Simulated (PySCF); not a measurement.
# C₃H₁₀FNSi₂: what the fields show

```xyz
17

C    -0.1877   -0.8660    1.5523
C    -0.0799   -0.5213    0.2736
C     1.1624   -0.8350   -0.5003
Si    2.4386    0.5750   -0.3816
Si   -1.4462    0.3794   -0.6569
N    -2.8314    0.5363    0.3417
F    -1.9652   -0.5537   -1.8713
H     0.5970   -1.4014    2.0671
H    -1.0661   -0.6422    2.1321
H     1.6211   -1.7479   -0.1142
H     0.9145   -1.0135   -1.5470
H     1.8802    1.8168   -0.9202
H     2.7975    0.7777    1.0241
H     3.6306    0.1975   -1.1456
H    -0.9722    1.5713   -1.3596
H    -3.7251    0.6767   -0.1002
H    -2.7751    1.0623    1.1960
```

Geometry: GFN2-xTB.

Computed with PBE0/pcSseg-1, SCF density, gas phase, non-relativistic in PySCF.

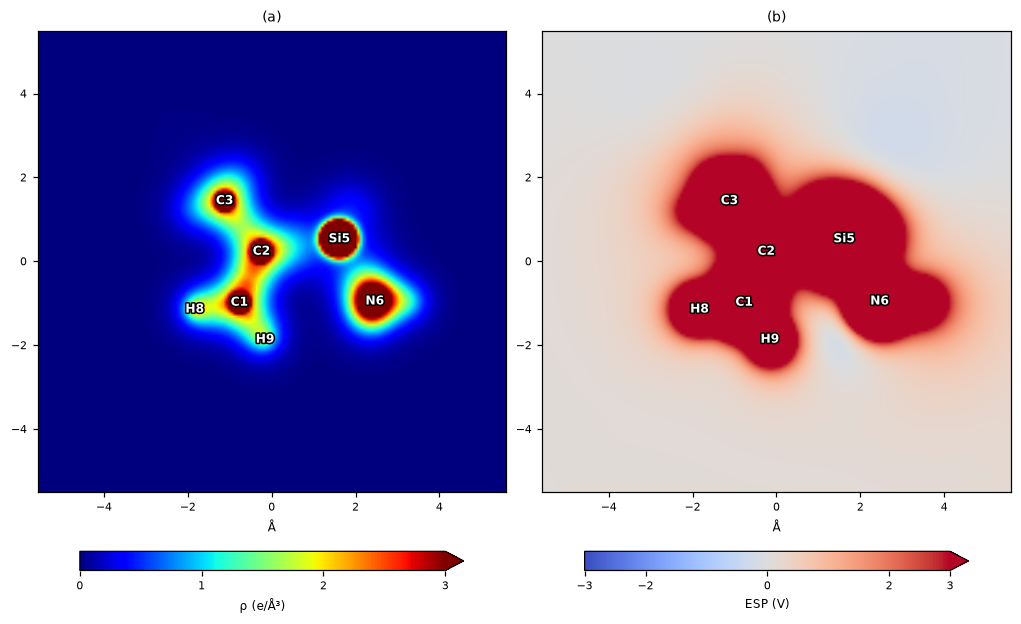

Figure 1. (a) total electron density; (b) electrostatic potential on the plane of atoms C2, Si5 and N6.

Question: Describe what can be read from this map.

Answer:
- Atoms in the plane: C, Si, N and H.
- C–C (1.33 Å): ρ at the midpoint is about 2.3 e/Å³.
- Si–N (1.71 Å): ρ is about 1.1 e/Å³ halfway.
- C–Si (1.88 Å): ρ is about 0.97 e/Å³ halfway.
- C–C (1.50 Å): ρ is about 1.7 e/Å³ halfway.
- C–H (1.08 Å): ρ at the midpoint is about 2 e/Å³.
- The potential has no marked negative region in this plane.

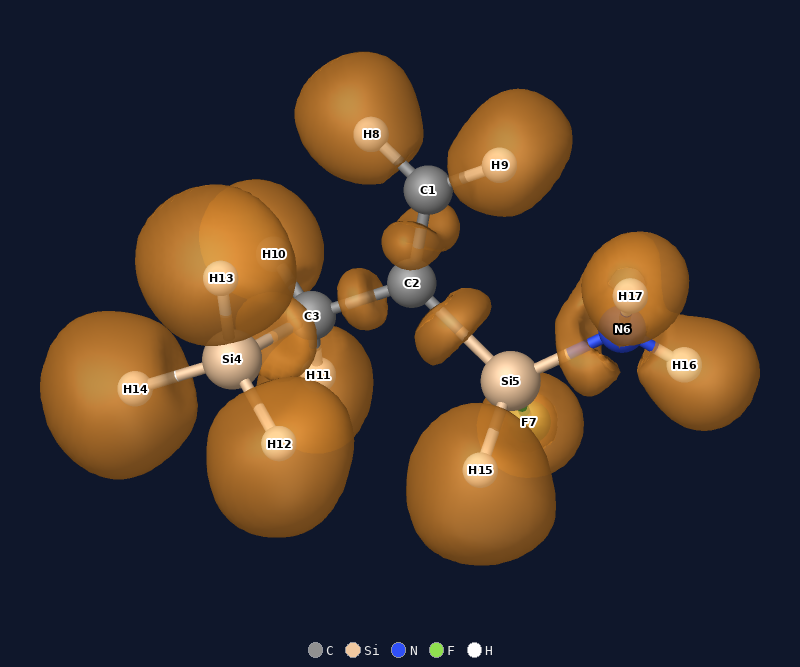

Figure 2. Isosurface of the electron localisation function at 0.8 (orange), seen across its widest extent. Only the valence region is drawn (cores and ρ < 0.01 e/Å³ removed).

Question: Where are the electrons localised?

Answer: At this value the surface marks out two regions between bonded C–C atoms (shared pairs), two regions between bonded C–Si atoms (shared pairs), eight regions around hydrogen nuclei, one region wrapped around F (its lone pairs, merged into a ring or cap) and one joined region spread over several atoms (H, N), in which their bonds and any lone pairs are merged. Profiles from the grid: C–C (1.33 Å): the ELF peaks at about 0.90 between the atoms: a multiple bond. Si–F (1.62 Å): the ELF peaks at about 0.85 in the valence shell of F, 0.6 Å from its nucleus, and is about 0.55 at the midpoint.

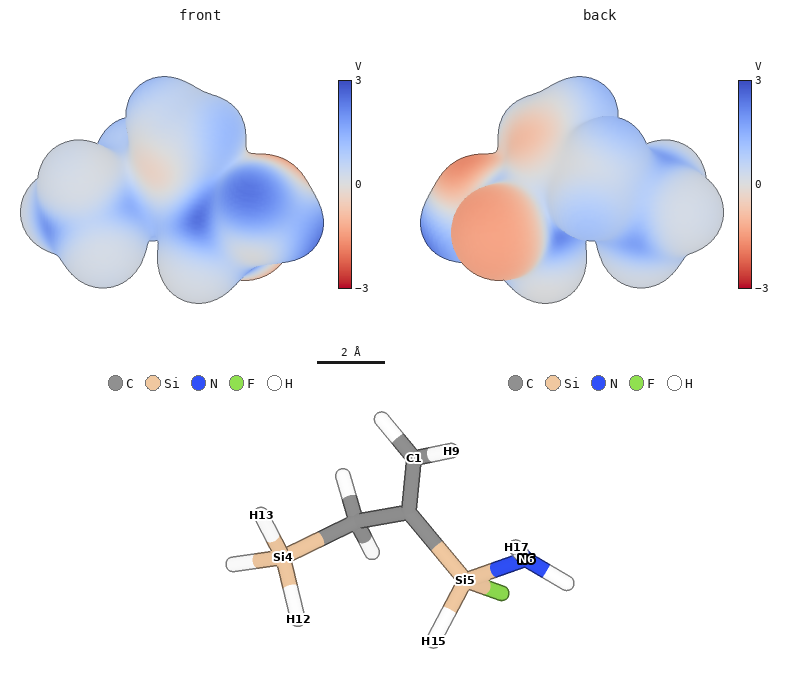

Figure 3. The molecular electrostatic potential painted on the density surface at 0.004 e/bohr³, seen from the front and from behind; red is negative and blue positive. The bare structure is drawn below in the same view.

Question: Which sites attract a positive test charge, and which a negative one?

Answer: A positive charge is drawn to the negative regions and a negative charge to the positive ones. The most negative region (about −1.5 V) lies over N6, the most positive (about +2.4 V) over Si5 and H17. N6 is a likely acceptor of a hydrogen bond.

Question: What dipole moment does the calculation give?

Answer: Its dipole moment is 2.05 D.

Timing: the PBE0/pcSseg-1 NMR shielding run behind this (17 atoms in its input) needed 65 s on one thread of Arm Neoverse N1, with a peak memory of 0.83 GiB. The host was shared, so the time is rough.
